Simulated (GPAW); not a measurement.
## Property calculation, with input and output: C₃H₂O₂

- system: C₃H₂O₂, SMILES C#CC(=O)O
- method: PBE/real-space grid, scalar-relativistic datasets (GPAW 26.7.0)

The geometry comes from this level: PBE0-D4/def2-TZVP.

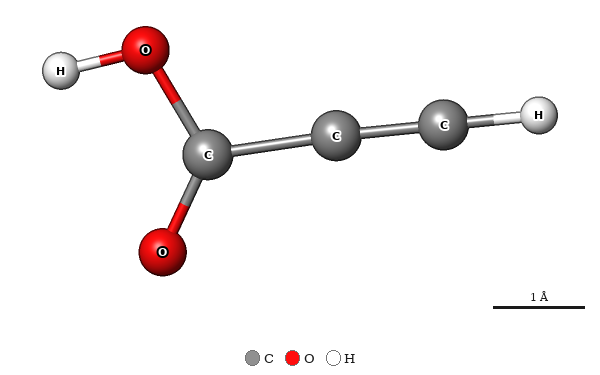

**Figure 1.** The input geometry (ball-and-stick view, seen on its broad side). Bond lengths as drawn: C–C 1.20 to 1.44 Å, C–H 1.07 Å, C–O 1.20 to 1.34 Å and H–O 0.97 Å.

### Input (c3h2o2.py)
```python
import numpy as np
from ase import Atoms
from ase.units import Debye
from gpaw import GPAW

# Geometry
molecule = Atoms('CCCOOHH',
    positions=[[ -0.656500,   0.288200,   1.767700],
               [ -0.291900,   0.027300,   0.656000],
               [  0.108300,  -0.341000,  -0.681600],
               [ -0.291600,  -1.313200,  -1.259800],
               [  0.979600,   0.534500,  -1.197100],
               [ -0.981400,   0.518800,   2.755700],
               [  1.194800,   0.217300,  -2.086500]])
molecule.center(vacuum=4.5)

# GPAW settings
calc = GPAW(mode='fd', h=0.2, xc='PBE', maxiter=100, txt='-')
molecule.calc = calc

energy = molecule.get_potential_energy()
print(f'Energy: {energy:.5f} eV')
forces = molecule.get_forces()
print('Forces (eV/Ang)')
for symbol, f in zip(molecule.symbols, forces):
    print(f'{symbol:2} {f[0]:9.4f} {f[1]:9.4f} {f[2]:9.4f}')
dipole = molecule.get_dipole_moment() / Debye
print(f'Dipole: {np.linalg.norm(dipole):.3f} D')
homo, lumo = calc.get_homo_lumo()
print(f'HOMO                    {homo:.3f} eV')
print(f'LUMO: {lumo:.3f} eV')
print(f'Gap = {lumo - homo:.3f} eV')
```

Command:
```bash
python c3h2o2.py
```

### What the program printed
```
__  _  _
 | _ |_)|_||  |
 |__||  | ||/\| - 26.7.0

units:  Angstrom and eV
cores:  1
OpenMP: False

Versions:
  Python: 3.12.14
  ASE:    3.29.0
  Numpy:  2.5.5
  Scipy:  1.18.1
  Libxc:  7.0.0

        _gpaw.cpython-312-aarch64-linux-gnu.so

Input parameters:
  mode=FD(),
  h=0.2,
  maxiter=100,
  xc=XC(name='PBE')

Diagonalizing LCAO Hamiltonian
Converting LCAO to fd mode
        .--------------------------.
       /|                          |
      / |                          |
     /  |                          |
    /   |                          |
   /    |                          |
  /     |                          |
 *      |                          |
 |      |       H                  |
 |      |                          |
 |      |        C                 |
 |      |        C                 |
 |      |                          |
 |      |         C  O             |
 |      |                          |
 |      |       O    H             |
 |      |                          |
 |      .--------------------------.
 |     /                          /
 |    /                          /
 |   /                          /
 |  /                          /
 | /                          /
 |/                          /
 *--------------------------*

Atoms  # Å, Bohr magnetons
|   | symbol |        x |        y |        z |    initial magnetic moments |
|---|--------|----------|----------|----------|-----------------------------|
| 0 |      C | 4.824900 | 6.101400 | 8.354200 | ( 0.0000,  0.0000,  0.0000) |
| 1 |      C | 5.189500 | 5.840500 | 7.242500 | ( 0.0000,  0.0000,  0.0000) |
| 2 |      C | 5.589700 | 5.472200 | 5.904900 | ( 0.0000,  0.0000,  0.0000) |
| 3 |      O | 5.189800 | 4.500000 | 5.326700 | ( 0.0000,  0.0000,  0.0000) |
| 4 |      O | 6.461000 | 6.347700 | 5.389400 | ( 0.0000,  0.0000,  0.0000) |
| 5 |      H | 4.500000 | 6.332000 | 9.342200 | ( 0.0000,  0.0000,  0.0000) |
| 6 |      H | 6.676200 | 6.030500 | 4.500000 | ( 0.0000,  0.0000,  0.0000) |

Unit cell  # Å
| periodic |         x |         y |         z |   lengths |    angles |
|----------|-----------|-----------|-----------|-----------|-----------|
|       no | 11.176200 |  0.000000 |  0.000000 | 11.176200 | 90.000000 |
|       no |  0.000000 | 10.847700 |  0.000000 | 10.847700 | 90.000000 |
|       no |  0.000000 |  0.000000 | 13.842200 | 13.842200 | 90.000000 |

Number of symmetries: 1
Symmetry operations  # r_c * U_cc + t_c -> r_c
|   | kind |            matrix            |
|---|------|------------------------------|
| 0 |  E   |  1, 0, 0,  0, 1, 0,  0, 0, 1 |

BZ-sampling:
  Number of BZ points: 1
  Number of IBZ points: 1

  Monkhorst-Pack size: [1, 1, 1]
  Monkhorst-Pack shift: [0, 0, 0]

K-points  # in reciprocal-cell coordinates
|   |                                coordinates |     weight |
|---|--------------------------------------------|------------|
| 0 | (  0.00000000,   0.00000000,   0.00000000) | 1.00000000 |

Uniform wave function grid shape: (np.int64(55), np.int64(55), np.int64(67))
Spin-components: 1 (collinear spins)
Bands:           20
Projectors:      31
Spin-degeneracy: 2
Datatype:        float64

  Storage: CPU
  Wave functions: 32_428_000 bytes (32_428_000 per core)

Parallelization:
  kpt:    1
  domain: 1
  band:   1

Density:
  Valence electrons: 26.0
  Components: 1
  Grid points: [56 56 68]
  Charge: 0.0  # |e|

Potential:
  Grid points: [56 56 68]

species:
  C:
    name:    Carbon
    Z:       6.0
    valence: 4
    core:    2
    charge:  0.0  # [|e|]
    file:    C.PBE.gz
    compensation charges:
      type: gauss
      rc: 0.20  # [Å]
      lmax: 2
    cutoffs:
      filter: 1.14  # [Å]
      core: 1.14  # [Å]
    projectors
    | kind |    occ | energy [eV] | rcut [Å] |
    |------|--------|-------------|----------|
    |   2s |  2.000 |     -13.751 |    0.635 |
    |   2p |  2.000 |      -5.284 |    0.635 |
    |    s |        |      13.461 |    0.635 |
    |    p |        |      21.927 |    0.635 |
    |    d |        |       0.000 |    0.635 |

    Using partial waves for C as LCAO basis

  O:
    name:    Oxygen
    Z:       8.0
    valence: 6
    core:    2
    charge:  0.0  # [|e|]
    file:    O.PBE.gz
    compensation charges:
      type: gauss
      rc: 0.21  # [Å]
      lmax: 2
    cutoffs:
      filter: 1.17  # [Å]
      core: 0.83  # [Å]
    projectors
    | kind |    occ | energy [eV] | rcut [Å] |
    |------|--------|-------------|----------|
    |   2s |  2.000 |     -23.961 |    0.688 |
    |   2p |  4.000 |      -9.029 |    0.598 |
    |    s |        |       3.251 |    0.688 |
    |    p |        |      18.182 |    0.598 |
    |    d |        |       0.000 |    0.619 |

    Using partial waves for O as LCAO basis

  H:
    name:    Hydrogen
    Z:       1.0
    valence: 1
    core:    0
    charge:  0.0  # [|e|]
    file:    H.PBE.gz
    compensation charges:
      type: gauss
      rc: 0.15  # [Å]
      lmax: 2
    cutoffs:
      filter: 0.85  # [Å]
      core: 0.53  # [Å]
    projectors
    | kind |    occ | energy [eV] | rcut [Å] |
    |------|--------|-------------|----------|
    |   1s |  1.000 |      -6.494 |    0.476 |
    |    s |        |      20.717 |    0.476 |
    |    p |        |       0.000 |    0.476 |

    Using partial waves for H as LCAO basis

Reference energy: -7189.569273  # eV

eigensolver:
  PPCG
  Converge bands: occupied
  niter=2

density mixing:
  MSR1-Mixer
  Pratt-step length: 0.05
  Maximum mixing coefficient: 0.75
  Old densities: 10
  SVD Regularization: 0.005
  Good broyden scale: 1.0
  Trust region scale: 1.0
  Backstep threshold: 4.0
  History deletion threshold: 6.0
  Fourier metric: weight=20.0, sigma=0.015

occupation numbers:
  # Zero width

FastPoissonSolver using
    Stencil: 6*3+1=19 point O(h^6) finite-difference Laplacian
    FFT axes: []
    FST axes: [np.int64(0), np.int64(1), np.int64(2)]

xc functional:
  name: PBE with 2 nearest neighbor stencil
interpolation: tri-quintic # 5. degree polynomial

Initialization done in: 1.497 s

convergence criteria:
- Maximum [total energy] change in last 3 cyles: 0.0005 eV / valence electron
- Maximum integral of absolute [dens]ity change: 0.0001 electrons / valence electron
- Maximum integral of absolute [eigenst]ate change: 4e-08 eV^2 / valence electron
maximum number of iterations: 100

SCF iterations
|iter     |     time |      energy | eigst |  dens |
|---------|----------|-------------|-------|-------|
|iter:   1| 00:00:02 |  -51.026948 | +1.21 |       |
|iter:   2| 00:00:03 |  -50.298446 | +0.02 | -0.72 |
|iter:   3| 00:00:05 |  -46.602550 | +0.30 | -0.76 |
|iter:   4| 00:00:06 |  -46.555161 | -0.00 | -1.32 |
|iter:   5| 00:00:07 |  -46.508328 | -0.83 | -1.59 |
|iter:   6| 00:00:09 |  -46.509549 | -1.65 | -1.86 |
|iter:   7| 00:00:10 |  -46.509486c| -2.63 | -2.37 |
|iter:   8| 00:00:11 |  -46.509467c| -3.21 | -2.81 |
|iter:   9| 00:00:12 |  -46.509481c| -3.77 | -3.04 |
|iter:  10| 00:00:14 |  -46.509464c| -4.44 | -3.42 |
|iter:  11| 00:00:15 |  -46.509464c| -5.14 | -3.98 |
|iter:  12| 00:00:16 |  -46.509464c| -6.15 | -4.41c|
|iter:  13| 00:00:18 |  -46.509464c| -7.03 | -5.07c|
|iter:  14| 00:00:19 |  -46.509464c| -7.48c| -5.40c|

Converged in 14 steps
SCF loop duration: 17.207 s (1.229 s/step)
Energy contributions relative to reference atoms: (reference = -7189.569273)

Energy contributions:
  Kinetic:          55.485361
  Coulomb:         -60.421976
  Zero:              1.718008
  External:          0.000000
  Xc:              -43.290858
  Entropy:           0.000000
  Spinorbit:         0.000000
  ----------------------------
  Free energy:     -46.509464
  Extrapolated:    -46.509464

dipole moment: (0.126273, 0.286623, 0.153225)  # |e|*Ang

Fermi level: -4.785
Eigenvalues  # (at kpt = [0.000, 0.000, 0.000])
| band index |      eig [eV] | occ [0-2] |
|------------|---------------|-----------|
|          0 |       -28.469 |     2.000 |
|        ... |               |           |
|          5 |       -13.178 |     2.000 |
|          6 |       -12.201 |     2.000 |
|          7 |       -11.734 |     2.000 |
|          8 |       -10.299 |     2.000 |
|          9 |        -8.373 |     2.000 |
|         10 |        -7.967 |     2.000 |
|         11 |        -7.775 |     2.000 |
|         12 |        -6.974 |     2.000 |
|         13 |        -2.596 |     0.000 |
|         14 |        -0.846 |     0.000 |
|         15 |        -0.437 |     0.000 |
|         16 |         0.047 |     0.000 |
|         17 |         0.718 |     0.000 |
|         18 |         1.036 |     0.000 |
|         19 |         1.234 |     0.000 |

Gap: 4.378 eV
Transition (v -> c):
  (s=0, k=0, n=12, [0.00, 0.00, 0.00]) -> (s=0, k=0, n=13, [0.00, 0.00, 0.00])
No difference between direct/indirect transitions
vacuum-level: 0.000  # V
Energy: -46.50946 eV

Forces  # eV/Ang
|        x |        y |        z |
|----------|----------|----------|
| -0.27789 |  0.17624 |  0.87252 |  # C    0
|  0.31568 | -0.14196 | -0.88887 |  # C    1
| -0.07808 |  0.50245 |  0.80047 |  # C    2
| -0.49600 | -1.21082 | -0.69671 |  # O    3
|  0.50458 |  0.80296 |  0.16533 |  # O    4
| -0.07303 |  0.04505 |  0.18843 |  # H    5
|  0.12628 | -0.15834 | -0.49297 |  # H    6

Force computation time: 0.055  # s
Forces (eV/Ang)
C    -0.2779    0.1762    0.8725
C     0.3157   -0.1420   -0.8889
C    -0.0781    0.5025    0.8005
O    -0.4960   -1.2108   -0.6967
O     0.5046    0.8030    0.1653
H    -0.0730    0.0451    0.1884
H     0.1263   -0.1583   -0.4930
Dipole: 1.675 D
HOMO                    -6.974 eV
LUMO: -2.596 eV
Gap = 4.378 eV
```

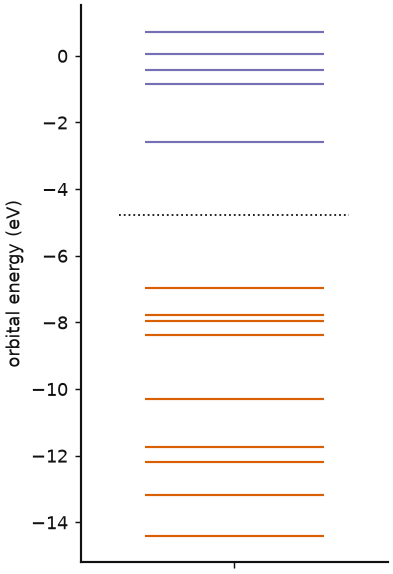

**Figure 2.** Orbital energies near the frontier; the dotted line parts filled from empty levels, and levels within 0.02 eV of each other stand side by side. Highest filled −6.97 eV, lowest empty −2.60 eV, 4.37 eV apart.

### Summary

| quantity | value |
| --- | --- |
| outcome | converged |
| energy relative to the program's reference atoms | −46.5095 eV |
| largest force | 1.482 eV/Å |
| HOMO | −6.97 eV |
| LUMO | −2.60 eV |
| dipole moment | 1.67 D |
| hardware | 1 thread of Arm Neoverse V1, 24 GiB of memory available, shared host |
| wall time | 19 s |
| peak memory | 0.63 GiB |
